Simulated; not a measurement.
**Geometry relaxation, with input and output: NaGa**

NaGa (Pm-3m, 2 atoms in the cell), computed with DFT, PBE, PAW with the program's default frozen-core files, scalar-relativistic, no spin polarisation.

The structure was built on a prototype by a generator; it need not be a known phase. It belongs to a series of runs on one base structure; here: cell and atoms relaxed, PAW files. Figures and captions count atoms from 1; the log counts them from 0 in places.

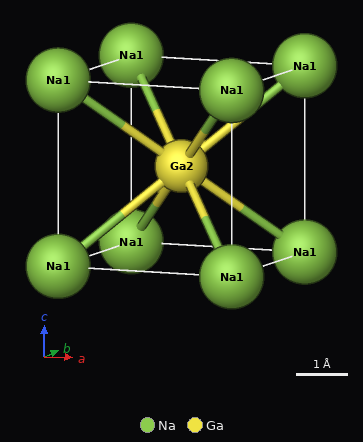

Fig. 1: The input geometry (ball-and-stick view of the cell of the calculation, seen slightly off an axis; atoms are numbered from 1 in the order of the input).

**Input**
```yaml
crystal:
  lattice:
    - [3.7337128299, 0.0, 0.0]
    - [0.0, 3.7337128299, 0.0]
    - [0.0, 0.0, 3.7337128299]
  atoms:
    - { symbol: Na, position: [0.0, 0.0, 0.0] }
    - { symbol: Ga, position: [0.5, 0.5, 0.5] }
kpoints:
  mp_grid: { grid: [11, 11, 11] }
scf:
  occupations: { method: fermi_dirac, width: 0.05 }
hamiltonian:
  xc: pbe
  pseudopotentials: { kind: paw }
output:
  forces: true
  stress: true
relax:
  f_tol: 0.005
  max_steps: 50
  cell: {}
```

Machine: 1 thread of AMD EPYC (Zen 3), 128 GiB of memory available, shared host.

Launch command:
```bash
dft run input.yaml --threads 1 --pin off --max-ram 2048MiB --backend cpu --events-out ev --progress --plain --runs-dir out
```

**The program's output**
```
Engine: dft, x86_64-unknown-linux-gnu
Pseudopotentials: kind: paw
Pseudopotential: Na, paw, valence charge 9, recommended cutoff 420 eV (normal), Na.paw
Pseudopotential: Ga, paw, valence charge 13, recommended cutoff 420 eV (normal), Ga.paw
Functional definition: PBE
  parameter kappa = 0.804
  parameter beta = 0.06672455060314922
  exchange = pbe_x(kappa = kappa, mu = beta*pi^2/3)
  correlation = pbe_c(beta = beta)
Crystal: 2 atoms, lattice volume = 52.050 Å³
Basis set: ecut = 420 eV, 1021 PW (Γ), exchange–correlation on 50×50×50 points (8 copies of the dense FFT grid, shifted against one another)
Bands: 15, of which v1, the nominal top of the filled ones, is band 11 counted from 1 (10 counted from 0)
Symmetry: 48 space group operations
Space group: Pm-3m (ITA 221), of the structure as read, at distance tolerance 3.7e-5 Å
k-points: 56 of 1331
Non-local potential: Na, projectors of the file, l = 0: 3, l = 1: 2, l = 2: 1
Non-local potential: Ga, projectors of the file, l = 0: 2, l = 1: 2, l = 2: 3, l = 3: 1
PAW form: soft (Blöchl's): semilocal exchange-correlation on the pseudo side does not see the compensation charge
PAW one-centre angular grid: Na, 110 points (default); XC on 64 Gauss nodes
PAW one-centre angular grid: Ga, 590 points (default); XC on 64 Gauss nodes
Initial density: superposition of atomic densities (neutral atoms: chi_scale 0, normalization atom), corrected by the library's trained network
Initial wavefunctions: pseudopotential atomic-orbital guess
Functional: x = pbe(κ = 0.804, μ = 0.2195149727645171), c = pbe(β = 0.06672455060314922)
SCF iter   1: F=—  HF=-5269.280228 eV  |F-HF|=—  |Δ(HF+E_count)|=         —  Δρ=1.27e-3  dr2=2.76e-4  ethr=1.77e-3  ⟨swp⟩=5.8  Hψ=4088  notcnv=0
preconditioner: auto → none  [metal: Δε(μ)=0.020 eV  Ē_g=15.674 eV  σ=0.050 eV  W_gap=0.10  n_scr=6 (ndim 8)  ℏωp=19.3 eV  f_vac=0.000  D(μ)=1.30/eV (n_scr^D=6)  sad-step TF]
SCF iter   2: F=—  HF=-5269.279738 eV  |F-HF|=—  |Δ(HF+E_count)|=   4.90e-4  Δρ=8.90e-4  dr2=2.36e-4  ethr=1.26e-6  ⟨swp⟩=2.0  Hψ=1857  notcnv=0
SCF iter   3: F=—  HF=-5269.279712 eV  |F-HF|=—  |Δ(HF+E_count)|=   2.68e-5  Δρ=2.27e-4  dr2=2.43e-5  ethr=1.07e-6  ⟨swp⟩=2.0  Hψ=1226  notcnv=0
SCF iter   4: F=—  HF=-5269.279749 eV  |F-HF|=—  |Δ(HF+E_count)|=   3.74e-5  Δρ=8.37e-5  dr2=3.64e-6  ethr=1.10e-7  ⟨swp⟩=2.0  Hψ=1222  notcnv=0
SCF iter   5: F=—  HF=-5269.279748 eV  |F-HF|=—  |Δ(HF+E_count)|=   7.51e-7  Δρ=1.92e-5  dr2=1.25e-7  ethr=1.65e-8  ⟨swp⟩=2.1  Hψ=1363  notcnv=0
SCF iter   6: F=-5269.279748 eV  HF=-5269.279748 eV  |F-HF|=9.71e-8  |Δ(HF+E_count)|=   2.45e-7  Δρ=8.45e-6  dr2=6.69e-8  ethr=4.55e-10  ⟨swp⟩=4.0  Hψ=2643  notcnv=0
SCF 1 converged in 6 iterations: F = -5269.279748 eV  dr2 = 6.69e-8
  greatest PAW one-centre occupation: 0.999 electrons in one spin orbital (limit 2), on the Na atom at site 0 (counted from 0), in its partial waves of l = 0
relax step   1: F+E_penalty+E_count = -5269.27974837 eV  Δ(F+E_penalty+E_count) = +0.000e0 eV  max|allowed force component| = 1.506e-28 eV/Å  Δτ_max = 0.0000 Å  P = -1.774 GPa  Ω = 52.050 Å³  (6 SCF iters, dr2 threshold 1.00e-7 eV, accepted)
Crystal: 2 atoms, lattice volume = 49.937 Å³
Basis set: ecut = 420 eV, 949 PW (Γ), exchange–correlation on 50×50×50 points (8 copies of the dense FFT grid, shifted against one another)
Initial density: handed on by an earlier stage of this run
Initial wavefunctions: those handed on with the density
iter 1 solved again at ethr=3.38e-6 eV; its pass at ethr=3.10e-3 eV (dr2=7.44e-4 eV) is discarded
SCF iter   1: F=—  HF=-5269.299902 eV  |F-HF|=—  |Δ(HF+E_count)|=         —  Δρ=1.03e-3  dr2=7.63e-4  ethr=3.38e-6  ⟨swp⟩=1.0  Hψ=5200  notcnv=0
preconditioner: auto → none  [metal: Δε(μ)=0.003 eV  Ē_g=15.795 eV  σ=0.050 eV  W_gap=0.01  n_scr=6 (ndim 8)  ℏωp=19.7 eV  f_vac=0.000  D(μ)=1.35/eV (n_scr^D=6)]
SCF iter   2: F=—  HF=-5269.299597 eV  |F-HF|=—  |Δ(HF+E_count)|=   3.04e-4  Δρ=4.77e-4  dr2=4.11e-5  ethr=3.38e-6  ⟨swp⟩=2.0  Hψ=1226  notcnv=0
SCF iter   3: F=—  HF=-5269.299613 eV  |F-HF|=—  |Δ(HF+E_count)|=   1.52e-5  Δρ=1.76e-4  dr2=1.11e-5  ethr=1.87e-7  ⟨swp⟩=2.0  Hψ=1139  notcnv=0
SCF iter   4: F=—  HF=-5269.299613 eV  |F-HF|=—  |Δ(HF+E_count)|=   5.36e-7  Δρ=6.07e-5  dr2=9.63e-7  ethr=5.05e-8  ⟨swp⟩=2.0  Hψ=1229  notcnv=0
SCF iter   5: F=-5269.299614 eV  HF=-5269.299614 eV  |F-HF|=1.68e-9  |Δ(HF+E_count)|=   5.73e-7  Δρ=7.40e-6  dr2=1.32e-8  ethr=9.09e-10  ⟨swp⟩=4.0  Hψ=2400  notcnv=0
SCF 2 converged in 5 iterations: F = -5269.299614 eV  dr2 = 1.32e-8
relax step   2: F+E_penalty+E_count = -5269.29961374 eV  Δ(F+E_penalty+E_count) = -1.987e-2 eV  max|allowed force component| = 3.221e-30 eV/Å  Δτ_max = 0.0000 Å  P = -1.185 GPa  Ω = 49.937 Å³  energy of the carried Pulay correction = +1.910e-4 eV  (5 SCF iters, dr2 threshold 2.00e-7 eV, accepted)
Crystal: 2 atoms, lattice volume = 46.172 Å³
Basis set: ecut = 420 eV, 895 PW (Γ), exchange–correlation on 50×50×50 points (8 copies of the dense FFT grid, shifted against one another)
iter 1 solved again at ethr=1.14e-5 eV; its pass at ethr=3.10e-3 eV (dr2=2.51e-3 eV) is discarded
SCF iter   1: F=—  HF=-5269.312598 eV  |F-HF|=—  |Δ(HF+E_count)|=         —  Δρ=2.03e-3  dr2=2.55e-3  ethr=1.14e-5  ⟨swp⟩=1.0  Hψ=5229  notcnv=0
preconditioner: auto → none  [insulator: Δε(μ)=0.217 eV  Ē_g=19.799 eV  σ=0.050 eV  W_gap=0.54  n_scr=6 (ndim 8)  ℏωp=24.4 eV  f_vac=0.000  D(μ)=1.35/eV (n_scr^D=6)  ε∞_Penn≈2.5]
SCF iter   2: F=—  HF=-5269.311620 eV  |F-HF|=—  |Δ(HF+E_count)|=   9.79e-4  Δρ=9.23e-4  dr2=1.43e-4  ethr=1.14e-5  ⟨swp⟩=2.0  Hψ=1456  notcnv=0
SCF iter   3: F=—  HF=-5269.311551 eV  |F-HF|=—  |Δ(HF+E_count)|=   6.86e-5  Δρ=3.55e-4  dr2=4.22e-5  ethr=6.49e-7  ⟨swp⟩=2.0  Hψ=1120  notcnv=0
SCF iter   4: F=—  HF=-5269.311552 eV  |F-HF|=—  |Δ(HF+E_count)|=   1.35e-6  Δρ=1.15e-4  dr2=3.20e-6  ethr=1.92e-7  ⟨swp⟩=2.0  Hψ=1209  notcnv=0
SCF iter   5: F=-5269.311554 eV  HF=-5269.311554 eV  |F-HF|=1.54e-8  |Δ(HF+E_count)|=   1.75e-6  Δρ=1.51e-5  dr2=4.64e-8  ethr=9.09e-10  ⟨swp⟩=2.8  Hψ=2790  notcnv=0
SCF 3 converged in 5 iterations: F = -5269.311554 eV  dr2 = 4.64e-8
relax step   3: F+E_penalty+E_count = -5269.31155410 eV  Δ(F+E_penalty+E_count) = -1.194e-2 eV  max|allowed force component| = 2.075e-30 eV/Å  Δτ_max = 0.0000 Å  P = +0.311 GPa  Ω = 46.172 Å³  energy of the carried Pulay correction = +5.519e-4 eV  (5 SCF iters, dr2 threshold 2.00e-7 eV, accepted)
Crystal: 2 atoms, lattice volume = 46.908 Å³
Basis set: ecut = 420 eV, 925 PW (Γ), exchange–correlation on 50×50×50 points (8 copies of the dense FFT grid, shifted against one another)
iter 1 solved again at ethr=5.01e-7 eV; its pass at ethr=3.10e-3 eV (dr2=1.10e-4 eV) is discarded
SCF iter   1: F=—  HF=-5269.312149 eV  |F-HF|=—  |Δ(HF+E_count)|=         —  Δρ=4.18e-4  dr2=1.11e-4  ethr=5.01e-7  ⟨swp⟩=2.0  Hψ=5643  notcnv=0
preconditioner: auto → none  [insulator: Δε(μ)=0.221 eV  Ē_g=19.798 eV  σ=0.050 eV  W_gap=0.57  n_scr=6 (ndim 8)  ℏωp=24.2 eV  f_vac=0.000  D(μ)=1.37/eV (n_scr^D=6)  ε∞_Penn≈2.5]
SCF iter   2: F=—  HF=-5269.312104 eV  |F-HF|=—  |Δ(HF+E_count)|=   4.51e-5  Δρ=1.79e-4  dr2=5.81e-6  ethr=5.01e-7  ⟨swp⟩=2.0  Hψ=1229  notcnv=0
SCF iter   3: F=—  HF=-5269.312102 eV  |F-HF|=—  |Δ(HF+E_count)|=   2.80e-6  Δρ=6.97e-5  dr2=1.79e-6  ethr=2.64e-8  ⟨swp⟩=2.0  Hψ=1123  notcnv=0
SCF iter   4: F=-5269.312102 eV  HF=-5269.312102 eV  |F-HF|=6.35e-8  |Δ(HF+E_count)|=   2.34e-8  Δρ=2.29e-5  dr2=1.36e-7  ethr=9.09e-10  ⟨swp⟩=2.9  Hψ=2984  notcnv=0
SCF 4 converged in 4 iterations: F = -5269.312102 eV  dr2 = 1.36e-7
relax step   4: F+E_penalty+E_count = -5269.31210159 eV  Δ(F+E_penalty+E_count) = -5.475e-4 eV  max|allowed force component| = 2.284e-30 eV/Å  Δτ_max = 0.0000 Å  P = -0.036 GPa  Ω = 46.908 Å³  energy of the carried Pulay correction = +4.792e-4 eV  (4 SCF iters, dr2 threshold 2.00e-7 eV, accepted)
Initial wavefunctions: pseudopotential atomic-orbital guess (no wavefunctions were taken with the density)
iter 1 solved again at ethr=9.18e-8 eV; its pass at ethr=3.10e-3 eV (dr2=2.02e-5 eV) is discarded
SCF iter   1: F=—  HF=-5269.311478 eV  |F-HF|=—  |Δ(HF+E_count)|=         —  Δρ=1.09e-4  dr2=1.76e-6  ethr=9.18e-8  ⟨swp⟩=3.0  Hψ=6111  notcnv=0
preconditioner: auto → none  [insulator: Δε(μ)=0.221 eV  Ē_g=19.789 eV  σ=0.050 eV  W_gap=0.57  n_scr=6 (ndim 8)  ℏωp=24.2 eV  f_vac=0.000  D(μ)=1.37/eV (n_scr^D=6)  ε∞_Penn≈2.5]
SCF iter   2: F=—  HF=-5269.311470 eV  |F-HF|=—  |Δ(HF+E_count)|=   8.02e-6  Δρ=8.74e-5  dr2=1.42e-6  ethr=8.00e-9  ⟨swp⟩=2.0  Hψ=1120  notcnv=0
SCF iter   3: F=—  HF=-5269.311470 eV  |F-HF|=—  |Δ(HF+E_count)|=   5.19e-7  Δρ=1.56e-5  dr2=1.14e-7  ethr=6.47e-9  ⟨swp⟩=2.0  Hψ=1229  notcnv=0
SCF iter   4: F=—  HF=-5269.311470 eV  |F-HF|=—  |Δ(HF+E_count)|=   1.72e-7  Δρ=3.85e-6  dr2=2.70e-9  ethr=5.17e-10  ⟨swp⟩=2.0  Hψ=1229  notcnv=0
SCF iter   5: F=—  HF=-5269.311470 eV  |F-HF|=—  |Δ(HF+E_count)|=   1.01e-9  Δρ=4.43e-7  dr2=5.74e-11  ethr=1.23e-11  ⟨swp⟩=2.0  Hψ=1226  notcnv=0
SCF iter   6: F=-5269.311470 eV  HF=-5269.311470 eV  |F-HF|=2.73e-12  |Δ(HF+E_count)|=  3.55e-11  Δρ=7.64e-8  dr2=2.19e-12  ethr=1.00e-12  ⟨swp⟩=5.0  Hψ=3245  notcnv=0
SCF 5 converged in 6 iterations: F = -5269.311470 eV  dr2 = 2.19e-12
relax step   5: F+E_penalty+E_count = -5269.31146993 eV  Δ(F+E_penalty+E_count) = +6.317e-4 eV  max|allowed force component| = 1.578e-30 eV/Å  Δτ_max = 0.0000 Å  P = -0.029 GPa  Ω = 46.908 Å³  stress off target by 2.92e-2 GPa  SCF on the basis re-selected at this cell (its energy is not comparable with the rows above)  (6 SCF iters)
```

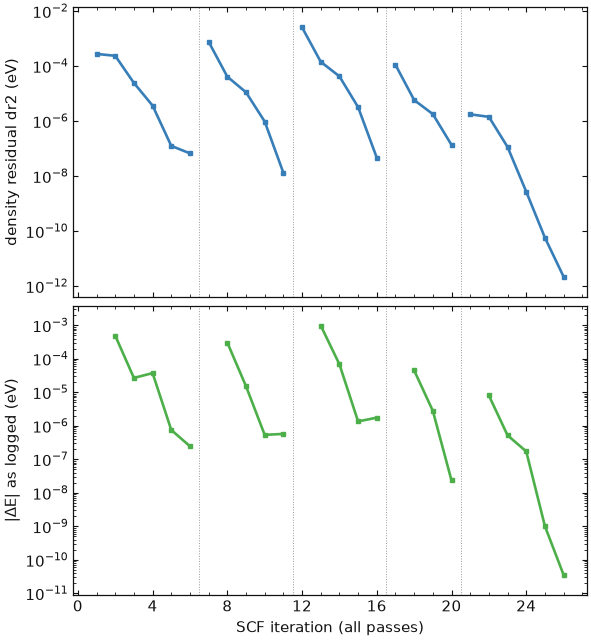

Fig. 2: Convergence of the self-consistent field: density residual dr2 and size of the energy change against the SCF iteration. The dotted lines part the SCF passes of the relaxation: geometry steps, rejected trials and re-solves on a re-selected basis. The 5 passes take 4 to 6 iterations each, 26 in all.

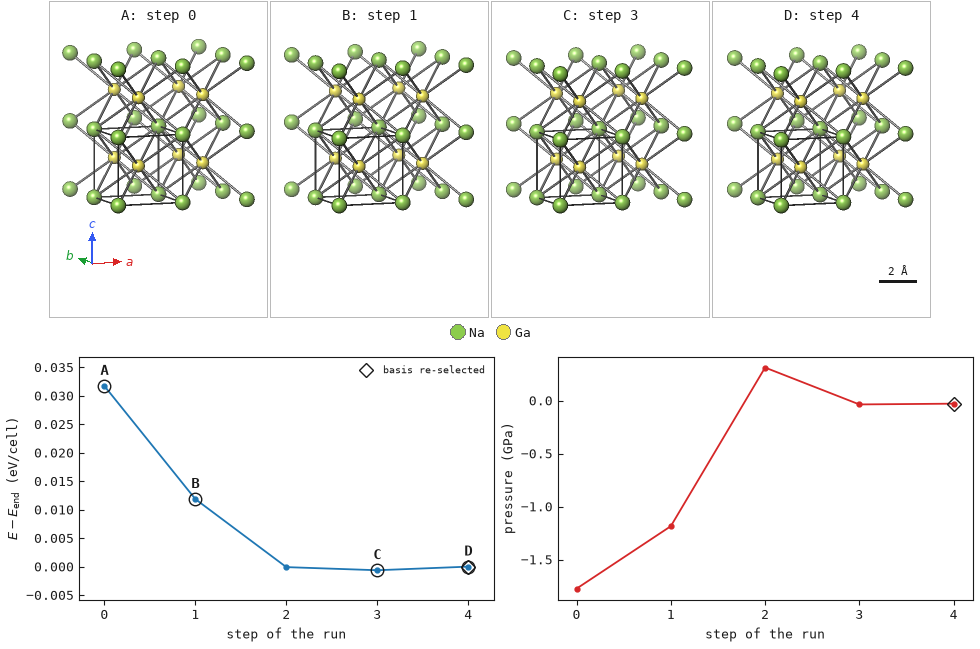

Fig. 3: Frames of the relaxation (ball-and-stick view of the cell of the calculation, repeated 2 × 2 × 2, seen slightly off an axis) above the curves, on which the letters mark them (the first geometry is step 0 here and step 1 in the log).

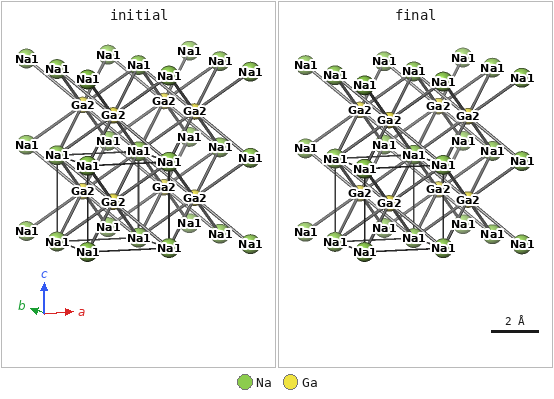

Fig. 4: Before (left) and after (right) the relaxation, at one scale (ball-and-stick view of the cell of the calculation, repeated 2 × 2 × 2, seen slightly off an axis). The atoms keep their places relative to the cell (all moves are under 0.005 Å). The volume changes by −9.9 %, with a = b = c 3.734 → 3.606 Å (−3.4 %). Distances before and after: Na1–Ga2 3.233 → 3.123 Å. The space group stays Pm-3m (No. 221). After 3 geometry steps the energy has fallen by 32.4 meV per cell of the calculation. All forces vanish by symmetry, so only the cell relaxes. Pressure: −1.77 GPa at the start and −0.03 GPa at the end. A last SCF at the same geometry on a re-selected plane-wave basis shifts the energy by +0.6 meV per cell of the calculation. (Atoms are counted from 1 in the order of the input.)

```
basis re-selected at this cell: Δ(F+E_penalty+E_count) = +6.317e-4 eV, ΔP = +0.007 GPa vs the last step (what re-selecting the basis moved, of the pressure what is left beyond the Pulay correction that the steps carried, after the strain that the cell walked since its last selection, with what the two solves' SCF thresholds leave and, on support functions, any second-order correction that the steps lacked; it is no measure of the basis error at this ecutwfc). This SCF's stress stands 2.92e-2 GPa from its target on what of the cell is left free (relax.cell.stress_tol is 5.00e-2 GPa) and its largest allowed force component is 1.58e-30 eV/Å (relax.f_tol is 5.00e-3 eV/Å): within both
SCF converged after 6 iterations
Free energy (F): -5269.311470 eV
Harris-Foulkes:  -5269.311470 eV  (|F-HF|=2.73e-12)
Internal energy: -5269.301067 eV  (E = F + TS)
E sigma→0 (E₀):  -5269.306268 eV
Entropy (-TS):   -0.010403 eV (-5.201 meV/atom)
Fermi energy:    5.233808 eV
--- Per-component energies (eV) ---
  E_band       = -292.939679
  E_kinetic    = 234.477750
  E_local      = -3275.439117  (includes V_loc(G=0)·N_el)
  E_nonlocal   = 536.402054
  E_hartree    = 1381.041032
  E_xc         = -107.703820
  E_vxc        = -107.232070  (∫ρ·V_xc dr)
  E_paw        = -2247.385792  (= ΣΔE_a)
  E_vpaw       = -443.230205  (= ΣTr[D̂ρ^β])
  E_aug_tail   = -0.000143  (compensation charges beyond the density's cutoff)
  E_ewald      = -1790.693031
  E_smearing   = -0.010403  (= −TS)
  E_closure    = 0.000000  (closes the sum)
  Σ components = -5269.311470   (vs F -5269.311470, Δ=0.00e0)
--- Forces (eV/Å), atoms counted from 1 ---
  atom   1  Na     0.00000000     0.00000000    -0.00000000
  atom   2  Ga     0.00000000     0.00000000    -0.00000000
  max |Σ_I F_I| component: 3.16e-30 eV/Å
--- Stress (GPa, compression-positive) ---
       -0.029194       0.000000       0.000000
        0.000000      -0.029194      -0.000000
        0.000000      -0.000000      -0.029194
  P = ⅓ Tr σ = -0.0292 GPa (-0.292 kbar)
--- Relaxed structure (4 steps of the walk, 4 accepted, 1 SCFs on fresh bases) ---
  F+E_penalty+E_count = -5269.31146993 eV   max|allowed force component| = 1.578e-30 eV/Å   (the final SCF, on the basis selected at the relaxed cell)
  cell:  # Å, volume = 46.9080 Å³
    - [3.606468598494497, 8.50619058771029e-34, -5.970382827600431e-33]
    - [-2.4876595115001795e-33, 3.606468598494497, -3.851859888774472e-34]
    - [-5.970382827600431e-33, -3.851859888774472e-34, 3.606468598494497]
  atoms:
    - { symbol: Na, position: [-4.298513804930462e-36, -4.298513822578813e-36, -1.5129670362090262e-45] }
    - { symbol: Ga, position: [0.5, 0.5, 0.5] }
```

**Trajectory as extended XYZ (Å, eV, eV/Å), 5 frames, from step=1 to step=5**
```
2
Lattice="3.7337 0.0000 0.0000 0.0000 3.7337 0.0000 0.0000 0.0000 3.7337" Properties=species:S:1:pos:R:3:forces:R:3 step=1 energy=-5269.27975 pressure_GPa=-1.77
Na    0.0000    0.0000    0.0000    0.0000   0.0000   0.0000
Ga    1.8669    1.8669    1.8669    0.0000   0.0000   0.0000
2
Lattice="3.6825 0.0000 0.0000 0.0000 3.6825 0.0000 0.0000 0.0000 3.6825" Properties=species:S:1:pos:R:3:forces:R:3 step=2 energy=-5269.29961 pressure_GPa=-1.18
Na    0.0000    0.0000    0.0000    0.0000   0.0000   0.0000
Ga    1.8412    1.8412    1.8412    0.0000   0.0000   0.0000
2
Lattice="3.5875 0.0000 0.0000 0.0000 3.5875 0.0000 0.0000 0.0000 3.5875" Properties=species:S:1:pos:R:3:forces:R:3 step=3 energy=-5269.31155 pressure_GPa=0.31
Na    0.0000    0.0000    0.0000    0.0000   0.0000   0.0000
Ga    1.7938    1.7938    1.7938    0.0000   0.0000   0.0000
2
Lattice="3.6065 0.0000 0.0000 0.0000 3.6065 0.0000 0.0000 0.0000 3.6065" Properties=species:S:1:pos:R:3:forces:R:3 step=4 energy=-5269.31210 pressure_GPa=-0.04
Na    0.0000    0.0000    0.0000    0.0000   0.0000   0.0000
Ga    1.8032    1.8032    1.8032    0.0000   0.0000   0.0000
2
Lattice="3.6065 0.0000 0.0000 0.0000 3.6065 0.0000 0.0000 0.0000 3.6065" Properties=species:S:1:pos:R:3:forces:R:3 step=5 energy=-5269.31147 pressure_GPa=-0.03
Na    0.0000    0.0000    0.0000    0.0000   0.0000   0.0000
Ga    1.8032    1.8032    1.8032    0.0000   0.0000   0.0000
```

**Key numbers**

```csv
quantity,value
outcome,converged
space group (tolerance 0.01 Å),Pm-3m (221)
electrons treated,22
free energy,−5269.3115 eV
Fermi energy,5.234 eV
pressure,−0.03 GPa
final volume,46.91 Å³
largest force (length of the vector) at the end,under 0.001 eV/Å
final cell,"a = 3.606 Å, b = 3.606 Å, c = 3.606 Å, α = 90.00°, β = 90.00°, γ = 90.00°"
wall time,9.9 s
peak memory,0.47 GiB
```
